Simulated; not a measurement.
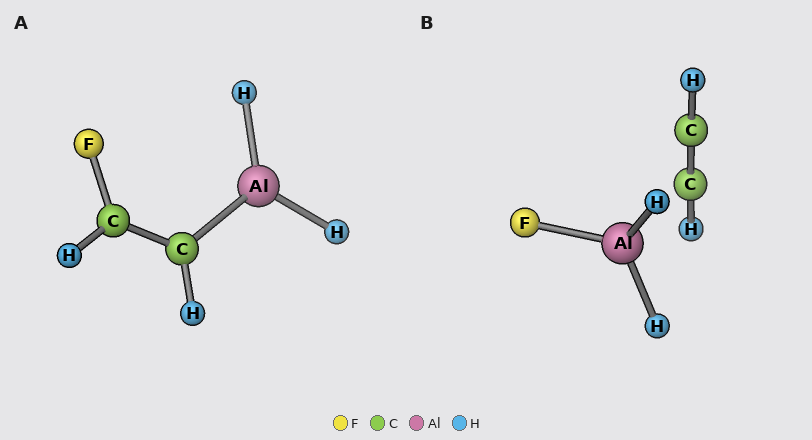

2 stationary structures of one formula. Geometries: PBE-D4/def2-SVP. Electronic energies: PBE-D4/def2-SVP, without zero-point energy. No frequency run is at hand to confirm each as a minimum. Each is one conformer, not always the lowest.

Question: Which is lowest in energy, and by how much?

Answer: B is lowest; A lies 10.0 kcal/mol above it (Cs).

Run times: of two timed runs behind this (inputs of 8 atoms), the shorter needed 10 s of wall time and the longer 27 s, on 2 threads of Arm Neoverse V1. The hosts were shared, so the times are rough. The program was a development build.
